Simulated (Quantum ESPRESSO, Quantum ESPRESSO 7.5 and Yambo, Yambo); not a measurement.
**BP (honeycomb monolayer): G0W0 with Yambo, start to end**

How does a plane-wave GW calculation on BP (honeycomb monolayer) run from the first input to the gap?

Program: Quantum ESPRESSO 7.5 and Yambo 5.3.0. Level of theory: PBE and many-body steps on it, plane waves. Results are calculated unless marked as measured.

## Step 1: Starting point

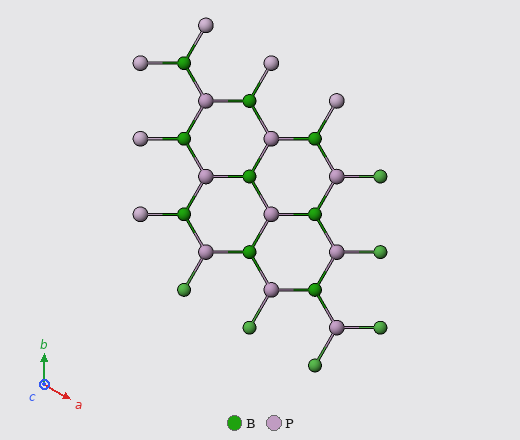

The starting structure, seen from above (boron green, phosphorus pink). 3×3×1 cells are drawn. Some periodic images of atoms are drawn too.

The cell holds 2 atoms: 1 B and 1 P. Its edges and angles: a = 3.213 Å, b = 3.213 Å, c = 14.000 Å, α = 90.0°, β = 90.0°, γ = 120.0°. Vacuum lies along c.

The structure was relaxed with PBE. The runs that relaxed it are not among those shown.

## Step 2: Ground state

This step: Quantum ESPRESSO 7.5; DFT, PBE, plane waves, norm-conserving pseudopotentials.

The ground-state density comes first.

pw.in reads:

```
&control
  calculation = 'scf'
  prefix = 'x'
  outdir = 'o'
  pseudo_dir = 'pseudo'
/
&system
  ibrav = 0
  nat = 2
  ntyp = 2
  ecutwfc = 68.0
  nbnd = 9
  force_symmorphic = .true.
/
&electrons
  conv_thr = 1e-10
  electron_maxstep = 80
  mixing_beta = 0.5
/
ATOMIC_SPECIES
  B 10.81 B.upf
  P 30.974 P.upf
CELL_PARAMETERS angstrom
  3.2130030630 -0.0000000003 0.0000000000
  -1.6065015313 2.7825422751 0.0000000000
  0.0000000000 0.0000000000 14.0000000000
ATOMIC_POSITIONS crystal
  B 0.3333333333 0.6666666667 0.5000000000
  P 0.6666666667 0.3333333333 0.5000000000
K_POINTS automatic
  12 12 1 0 0 0
```

Command:

```console
> OMP_NUM_THREADS=1 mpirun -n 8 pw.x -nk 8 -in pw.in > pw.out
```

What it wrote:

```text
Program PWSCF v.7.5 starts

     This program is part of the open-source Quantum ESPRESSO suite
     for quantum simulation of materials; please cite
         "P. Giannozzi et al., J. Phys.:Condens. Matter 21 395502 (2009);
         "P. Giannozzi et al., J. Phys.:Condens. Matter 29 465901 (2017);
         "P. Giannozzi et al., J. Chem. Phys. 152 154105 (2020);
     in publications or presentations arising from this work. More details at
     Message from routine setup:
     using ibrav=0 with symmetry is DISCOURAGED, use correct ibrav instead

     G-vector sticks info

     bravais-lattice index     =            0
     lattice parameter (alat)  =       6.0717  a.u.
     unit-cell volume          =     844.6515 (a.u.)^3
     number of atoms/cell      =            2
     number of atomic types    =            2
     number of electrons       =         8.00
     number of Kohn-Sham states=            9
     kinetic-energy cutoff     =      68.0000  Ry
     charge density cutoff     =     272.0000  Ry
     scf convergence threshold =      1.0E-10
     mixing beta               =       0.5000
     number of iterations used =            8  plain     mixing
     Exchange-correlation= PBE
                           (   1   4   3   4   0   0   0)

     celldm(1)=   6.071696  celldm(2)=   0.000000  celldm(3)=   0.000000
     celldm(4)=   0.000000  celldm(5)=   0.000000  celldm(6)=   0.000000

     crystal axes: (cart. coord. in units of alat)
               a(1) = (   1.000000  -0.000000   0.000000 )
               a(2) = (  -0.500000   0.866025   0.000000 )
               a(3) = (   0.000000   0.000000   4.357294 )

     reciprocal axes: (cart. coord. in units 2 pi/alat)
               b(1) = (  1.000000  0.577350 -0.000000 )
               b(2) = (  0.000000  1.154701 -0.000000 )
               b(3) = ( -0.000000 -0.000000  0.229500 )
     Pseudo is Norm-conserving + core correction, Zval =  3.0
     Generated using ONCVPSP code by D. R. Hamann
     Using radial grid of 1534 points,  4 beta functions with:
     Pseudo is Norm-conserving + core correction, Zval =  5.0
     Generated using ONCVPSP code by D. R. Hamann
     Using radial grid of 1298 points,  6 beta functions with:
     B                 3.00    10.81000     B ( 1.00)
     P                 5.00    30.97400     P ( 1.00)

     12 Sym. Ops. (no inversion) found

   Cartesian axes

     site n.     atom                  positions (alat units)
         1        B      tau(   1) = (  -0.0000000   0.5773503   2.1786472  )
         2        P      tau(   2) = (   0.5000000   0.2886751   2.1786472  )

     number of k points=    19
                       cart. coord. in units 2pi/alat
        k(    1) = (   0.0000000   0.0000000   0.0000000), wk =   0.0138889
        k(    2) = (   0.0000000   0.0962250   0.0000000), wk =   0.0833333
        k(    3) = (   0.0000000   0.1924501   0.0000000), wk =   0.0833333
        k(    4) = (   0.0000000   0.2886751   0.0000000), wk =   0.0833333
        k(    5) = (   0.0000000   0.3849002   0.0000000), wk =   0.0833333
        k(    6) = (   0.0000000   0.4811252   0.0000000), wk =   0.0833333
        k(    7) = (  -0.0000000  -0.5773503   0.0000000), wk =   0.0416667
        k(    8) = (   0.0833333   0.1443376   0.0000000), wk =   0.0833333
        k(    9) = (   0.0833333   0.2405626   0.0000000), wk =   0.1666667
        k(   10) = (   0.0833333   0.3367877   0.0000000), wk =   0.1666667
     [... 7 further rows ...]
        k(   18) = (   0.2500000   0.5292377   0.0000000), wk =   0.1666667
        k(   19) = (   0.3333333   0.5773503   0.0000000), wk =   0.0277778

     Dense  grid:    63979 G-vectors     FFT dimensions: (  32,  32, 144)

     Initial potential from superposition of free atoms

     starting charge       7.9996, renormalised to       8.0000
     Starting wfcs are    8 randomized atomic wfcs +    1 random wfcs

     per-process dynamical memory:    39.9 Mb

     Self-consistent Calculation

     iteration #  1     ecut=    68.00 Ry     beta= 0.50

     total energy              =     -19.70778570 Ry
     estimated scf accuracy    <       0.17781903 Ry

     iteration #  2     ecut=    68.00 Ry     beta= 0.50

     total energy              =     -19.73554002 Ry
     estimated scf accuracy    <       0.01863508 Ry

     iteration #  3     ecut=    68.00 Ry     beta= 0.50

     total energy              =     -19.73736922 Ry
     estimated scf accuracy    <       0.00227219 Ry

     iteration #  4     ecut=    68.00 Ry     beta= 0.50

     total energy              =     -19.73756319 Ry
     estimated scf accuracy    <       0.00012098 Ry

     iteration #  5     ecut=    68.00 Ry     beta= 0.50

     total energy              =     -19.73758001 Ry
     estimated scf accuracy    <       0.00001412 Ry

     iteration #  6     ecut=    68.00 Ry     beta= 0.50

     total energy              =     -19.73758207 Ry
     estimated scf accuracy    <       0.00000021 Ry

     iteration #  7     ecut=    68.00 Ry     beta= 0.50

     total energy              =     -19.73758229 Ry
     estimated scf accuracy    <       0.00000023 Ry

     iteration #  8     ecut=    68.00 Ry     beta= 0.50

     total energy              =     -19.73758229 Ry
     estimated scf accuracy    <       0.00000002 Ry

     iteration #  9     ecut=    68.00 Ry     beta= 0.50

     total energy              =     -19.73758230 Ry
     estimated scf accuracy    <          3.8E-10 Ry

     iteration # 10     ecut=    68.00 Ry     beta= 0.50

     total energy              =     -19.73758230 Ry
     estimated scf accuracy    <          4.6E-10 Ry

     iteration # 11     ecut=    68.00 Ry     beta= 0.50

     End of self-consistent calculation

          k = 0.0000 0.0000 0.0000 (  7899 PWs)   bands (ev):

   -16.1762  -6.6286  -4.1564  -4.1564   1.2673   2.1654   2.1654   2.5843
     2.9239

          k = 0.0000 0.0962 0.0000 (  7931 PWs)   bands (ev):

   -16.0707  -6.5141  -4.6920  -4.3601   1.3847   1.9743   2.5935   2.7150
     3.1795

          k = 0.0000 0.1925 0.0000 (  7968 PWs)   bands (ev):

   -15.7574  -6.1733  -5.9529  -4.8311   1.4594   1.8674   3.1026   3.6206
     3.7322

          k = 0.0000 0.2887 0.0000 (  8002 PWs)   bands (ev):

     [... further k-points ...]

     highest occupied, lowest unoccupied level (ev):    -2.4907   -1.5921

!    total energy              =     -19.73758230 Ry
     estimated scf accuracy    <          3.0E-12 Ry

     The total energy is the sum of the following terms:
     one-electron contribution =     -77.39191028 Ry
     hartree contribution      =      39.83619387 Ry
     xc contribution           =      -6.50500452 Ry
     ewald contribution        =      24.32313863 Ry

     convergence has been achieved in  11 iterations

     XML data file, charge density, pseudopotentials, collected wavefunctions

=------------------------------------------------------------------------------=
   JOB DONE.
=------------------------------------------------------------------------------=
```

Run time: 5.3 s. Hardware: 8 MPI ranks of Arm Neoverse V1, shared host; peak memory 0.63 GiB; 41 s of CPU time.

This step gave:

* total energy: -268.5435 eV
* gap: 0.8986 eV
* k of the valence top: 0.3333, 0.3333, 0
* k of the conduction bottom: 0.3333, 0.3333, 0
* least direct gap: 0.8986 eV

The gap is direct, at (0.333, 0.333, 0.000).

## Step 3: Bands along the symmetry lines

The cheap functional maps the bands first; the places of the edges decide which points the dearer methods must see.

pw.in reads:

```
&control
  calculation = 'bands'
  prefix = 'x'
  outdir = 'o'
  pseudo_dir = 'pseudo'
/
&system
  ibrav = 0
  nat = 2
  ntyp = 2
  ecutwfc = 68.0
  nbnd = 10
  force_symmorphic = .true.
/
&electrons
  conv_thr = 1e-9
  electron_maxstep = 80
  diago_full_acc = .true.
  diago_thr_init = 5e-6
/
ATOMIC_SPECIES
  B 10.81 B.upf
  P 30.974 P.upf
CELL_PARAMETERS angstrom
  3.2130030630 -0.0000000003 0.0000000000
  -1.6065015313 2.7825422751 0.0000000000
  0.0000000000 0.0000000000 14.0000000000
ATOMIC_POSITIONS crystal
  B 0.3333333333 0.6666666667 0.5000000000
  P 0.6666666667 0.3333333333 0.5000000000
K_POINTS crystal
  25
  0.00000000 0.00000000 0.00000000 1
  0.06250000 0.00000000 0.00000000 1
  0.12500000 0.00000000 0.00000000 1
  0.18750000 0.00000000 0.00000000 1
  0.25000000 0.00000000 0.00000000 1
  0.31250000 0.00000000 0.00000000 1
  0.37500000 0.00000000 0.00000000 1
  0.43750000 0.00000000 0.00000000 1
  0.50000000 0.00000000 0.00000000 1
  0.47916667 0.04166667 0.00000000 1
  0.45833333 0.08333333 0.00000000 1
  0.43750000 0.12500000 0.00000000 1
  0.41666666 0.16666666 0.00000000 1
  0.39583333 0.20833333 0.00000000 1
  0.37500000 0.25000000 0.00000000 1
  0.35416666 0.29166666 0.00000000 1
  0.33333333 0.33333333 0.00000000 1
  0.29166666 0.29166666 0.00000000 1
  0.25000000 0.25000000 0.00000000 1
  0.20833333 0.20833333 0.00000000 1
  0.16666666 0.16666666 0.00000000 1
  0.12500000 0.12500000 0.00000000 1
  0.08333333 0.08333333 0.00000000 1
  0.04166667 0.04166667 0.00000000 1
  0.00000000 0.00000000 0.00000000 1
```

What it wrote:

```text
[banner, memory and clock lines left out]
Program PWSCF v.7.5 starts

     Atomic positions and unit cell read from directory:
     o/x.save/

     Message from routine setup:
     using ibrav=0 with symmetry is DISCOURAGED, use correct ibrav instead

     G-vector sticks info

     bravais-lattice index     =            0
     lattice parameter (alat)  =       6.0717  a.u.
     unit-cell volume          =     844.6515 (a.u.)^3
     number of atoms/cell      =            2
     number of atomic types    =            2
     number of electrons       =         8.00
     number of Kohn-Sham states=           10
     kinetic-energy cutoff     =      68.0000  Ry
     charge density cutoff     =     272.0000  Ry
     Exchange-correlation= PBE
                           (   1   4   3   4   0   0   0)

     celldm(1)=   6.071696  celldm(2)=   0.000000  celldm(3)=   0.000000
     celldm(4)=   0.000000  celldm(5)=   0.000000  celldm(6)=   0.000000

     crystal axes: (cart. coord. in units of alat)
               a(1) = (   1.000000  -0.000000   0.000000 )
               a(2) = (  -0.500000   0.866025   0.000000 )
               a(3) = (   0.000000   0.000000   4.357294 )

     reciprocal axes: (cart. coord. in units 2 pi/alat)
               b(1) = (  1.000000  0.577350 -0.000000 )
               b(2) = (  0.000000  1.154701 -0.000000 )
               b(3) = ( -0.000000 -0.000000  0.229500 )
     Pseudo is Norm-conserving + core correction, Zval =  3.0
     Generated using ONCVPSP code by D. R. Hamann
     Using radial grid of 1534 points,  4 beta functions with:
     Pseudo is Norm-conserving + core correction, Zval =  5.0
     Generated using ONCVPSP code by D. R. Hamann
     Using radial grid of 1298 points,  6 beta functions with:
     B                 3.00    10.81000     B ( 1.00)
     P                 5.00    30.97400     P ( 1.00)

     12 Sym. Ops. (no inversion) found

   Cartesian axes

     site n.     atom                  positions (alat units)
         1        B      tau(   1) = (  -0.0000000   0.5773503   2.1786472  )
         2        P      tau(   2) = (   0.5000000   0.2886751   2.1786472  )

     number of k points=    25
                       cart. coord. in units 2pi/alat
        k(    1) = (   0.0000000   0.0000000   0.0000000), wk =   0.0800000
        k(    2) = (   0.0625000   0.0360844   0.0000000), wk =   0.0800000
        k(    3) = (   0.1250000   0.0721688   0.0000000), wk =   0.0800000
[...]
[... 13 further rows ...]
        k(   24) = (   0.0416667   0.0721688   0.0000000), wk =   0.0800000
        k(   25) = (   0.0000000   0.0000000   0.0000000), wk =   0.0800000

     Dense  grid:    63979 G-vectors     FFT dimensions: (  32,  32, 144)

     The potential is recalculated from file :
     o/x.save/charge-density

     Starting wfcs are    8 randomized atomic wfcs +    2 random wfcs

     Band Structure Calculation

     End of band structure calculation

          k = 0.0000 0.0000 0.0000 (  7899 PWs)   bands (ev):

   -16.1761  -6.6286  -4.1563  -4.1563   1.2673   2.1654   2.1654   2.5843
     2.9240   3.3344

          k = 0.0625 0.0361 0.0000 (  7929 PWs)   bands (ev):

   -16.1168  -6.5641  -4.4677  -4.2747   1.3347   2.0484   2.4101   2.6579
     3.0911   3.5636

          k = 0.1250 0.0722 0.0000 (  7946 PWs)   bands (ev):

   -15.9396  -6.3716  -5.2670  -4.5775   1.5000   1.8246   2.8776   3.0903
     3.3767   4.2768

[...]
k = 0.0417 0.0722 0.0000 (  7928 PWs)   bands (ev):

   -16.0970  -6.5426  -4.5590  -4.3194   1.3570   2.0476   2.4463   2.6823
     3.1352   3.6531

          k = 0.0000 0.0000 0.0000 (  7899 PWs)   bands (ev):

   -16.1761  -6.6286  -4.1563  -4.1563   1.2673   2.1654   2.1654   2.5843
     2.9240   3.3343

     XML data file, pseudopotentials, collected wavefunctions
```

Elapsed: 3.4 s, on 8 MPI ranks; peak memory 0.55 GiB; 25 s of CPU time.

Numbers from this step:

```yaml
gap: 0.8986 eV
k_of_the_valence_top: 0.3333, 0.3333, 0
k_of_the_conduction_bottom: 0.3333, 0.3333, 0
least_direct_gap: 0.8986 eV
```

The gap is 0.899 eV, as in the run before at this level.

Electronic bands along the path, in eV, zero at the top of the highest filled band; v1 is the highest filled band, c1 the lowest empty one:

```
point      v4     v3     v2     v1    c1    c2    c3    c4
    Γ  -13.69  -4.14  -1.67  -1.67  3.76  4.66  4.66  5.08
    M  -10.90  -8.32  -3.65  -1.05  1.48  2.84  7.84  8.78
    K  -10.26  -7.91  -6.26   0.00  0.90  6.40  7.27  8.46
    Γ  -13.69  -4.14  -1.67  -1.67  3.76  4.66  4.66  5.08
```

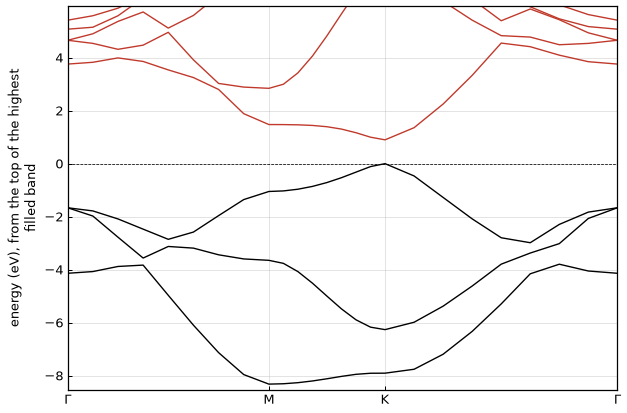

Electronic bands along the path; lines of filled and empty bands in two colours.

## Step 4: Empty states on the mesh, 6×6×1 mesh, 62 bands

The sums over transitions need many empty states on a uniform mesh; this step solves for them.

pw.in reads:

```
&control
  calculation = 'nscf'
  prefix = 'x'
  outdir = 'o'
  pseudo_dir = 'pseudo'
/
&system
  ibrav = 0
  nat = 2
  ntyp = 2
  ecutwfc = 68.0
  nbnd = 62
  force_symmorphic = .true.
/
&electrons
  conv_thr = 1e-9
  electron_maxstep = 80
  diago_full_acc = .true.
  diago_thr_init = 5e-6
/
ATOMIC_SPECIES
  B 10.81 B.upf
  P 30.974 P.upf
CELL_PARAMETERS angstrom
  3.2130030630 -0.0000000003 0.0000000000
  -1.6065015313 2.7825422751 0.0000000000
  0.0000000000 0.0000000000 14.0000000000
ATOMIC_POSITIONS crystal
  B 0.3333333333 0.6666666667 0.5000000000
  P 0.6666666667 0.3333333333 0.5000000000
K_POINTS automatic
  6 6 1 0 0 0
```

Command:

```console
> OMP_NUM_THREADS=1 mpirun -n 8 pw.x -nk 4 -in pw.in > pw.out
```

What it wrote:

```text
[banner, memory and clock lines left out]
Program PWSCF v.7.5 starts

     Atomic positions and unit cell read from directory:
     o/x.save/

     Message from routine setup:
     using ibrav=0 with symmetry is DISCOURAGED, use correct ibrav instead

     bravais-lattice index     =            0
     lattice parameter (alat)  =       6.0717  a.u.
     unit-cell volume          =     844.6515 (a.u.)^3
     number of atoms/cell      =            2
     number of atomic types    =            2
     number of electrons       =         8.00
     number of Kohn-Sham states=           62
     kinetic-energy cutoff     =      68.0000  Ry
     charge density cutoff     =     272.0000  Ry
     Exchange-correlation= PBE
                           (   1   4   3   4   0   0   0)

     celldm(1)=   6.071696  celldm(2)=   0.000000  celldm(3)=   0.000000
     celldm(4)=   0.000000  celldm(5)=   0.000000  celldm(6)=   0.000000

     crystal axes: (cart. coord. in units of alat)
               a(1) = (   1.000000  -0.000000   0.000000 )
               a(2) = (  -0.500000   0.866025   0.000000 )
               a(3) = (   0.000000   0.000000   4.357294 )

     reciprocal axes: (cart. coord. in units 2 pi/alat)
               b(1) = (  1.000000  0.577350 -0.000000 )
               b(2) = (  0.000000  1.154701 -0.000000 )
               b(3) = ( -0.000000 -0.000000  0.229500 )
     Pseudo is Norm-conserving + core correction, Zval =  3.0
     Generated using ONCVPSP code by D. R. Hamann
     Using radial grid of 1534 points,  4 beta functions with:
     Pseudo is Norm-conserving + core correction, Zval =  5.0
     Generated using ONCVPSP code by D. R. Hamann
     Using radial grid of 1298 points,  6 beta functions with:
     B                 3.00    10.81000     B ( 1.00)
     P                 5.00    30.97400     P ( 1.00)

     12 Sym. Ops. (no inversion) found

   Cartesian axes

     site n.     atom                  positions (alat units)
         1        B      tau(   1) = (  -0.0000000   0.5773503   2.1786472  )
         2        P      tau(   2) = (   0.5000000   0.2886751   2.1786472  )

     number of k points=     7
                       cart. coord. in units 2pi/alat
        k(    1) = (   0.0000000   0.0000000   0.0000000), wk =   0.0555556
        k(    2) = (   0.0000000   0.1924501   0.0000000), wk =   0.3333333
        k(    3) = (   0.0000000   0.3849002   0.0000000), wk =   0.3333333
        k(    4) = (  -0.0000000  -0.5773503   0.0000000), wk =   0.1666667
        k(    5) = (   0.1666667   0.2886751   0.0000000), wk =   0.3333333
        k(    6) = (   0.1666667   0.4811252   0.0000000), wk =   0.6666667
        k(    7) = (   0.3333333   0.5773503   0.0000000), wk =   0.1111111

     Dense  grid:    63979 G-vectors     FFT dimensions: (  32,  32, 144)

     The potential is recalculated from file :
     o/x.save/charge-density

     Starting wfcs are    8 randomized atomic wfcs +   54 random wfcs

     Band Structure Calculation

     End of band structure calculation

          k = 0.0000 0.0000 0.0000 (  7899 PWs)   bands (ev):

   -16.1761  -6.6286  -4.1563  -4.1563   1.2673   2.1654   2.1654   2.5843
     2.9239   3.3343   5.5480   6.1197   6.2316  10.2748  10.2750  11.0851
    11.0851  11.1306  15.9254  16.6379  16.6379  17.3054  18.5727  20.0272
[...]
27.3608  28.9777  29.3902  29.3903  29.9667  30.0258

          k = 0.0000 0.1925 0.0000 (  7968 PWs)   bands (ev):

[...]
29.1087  29.1259  29.3009  29.4917  29.7704  30.4846

          k = 0.0000 0.3849 0.0000 (  7982 PWs)   bands (ev):

[...]
23.1323  25.0372  25.7137  25.8093  25.8853  25.9201  26.7398  27.6152
    27.6415  28.9731  29.1789  29.3134  30.6230  30.8554  31.0283  31.0326
    31.6431  31.7525  31.8995  32.0926  32.9644  33.3525

          k =-0.0000-0.5774 0.0000 (  8014 PWs)   bands (ev):

     [... further k-points ...]

     highest occupied, lowest unoccupied level (ev):    -2.4907   -1.5921

     XML data file, pseudopotentials, collected wavefunctions
```

It took 4.2 s on 8 MPI ranks; peak memory 0.56 GiB.

Numbers from this step:

```
gap                                                           : 0.8986 eV
k of the valence top                                          : 0.3333, 0.3333, 0
k of the conduction bottom                                    : 0.3333, 0.3333, 0
least direct gap                                              : 0.8986 eV
k points computed                                             : 7
lowest point of the top converged band, above the valence top : 32.52 eV
```

On this mesh the gap is 0.899 eV.

[end of part 1 of 2]

[Paths, hosts, dates, memory and timing lines, banners, echoed tables and standing remarks are left out of the program output.]

[Logs are printed without paths, hosts, clocks, repeated set-up lines and the standing remarks that a program may print on its own settings, such as how far it seeks lower states.]

[Runs of the session that timed out or met a known fault of the program may be left out.]

[Hosts, paths, dates, database ids (printed as entryN), source tags and the programs' standing remarks are cut or masked in the printed files.]
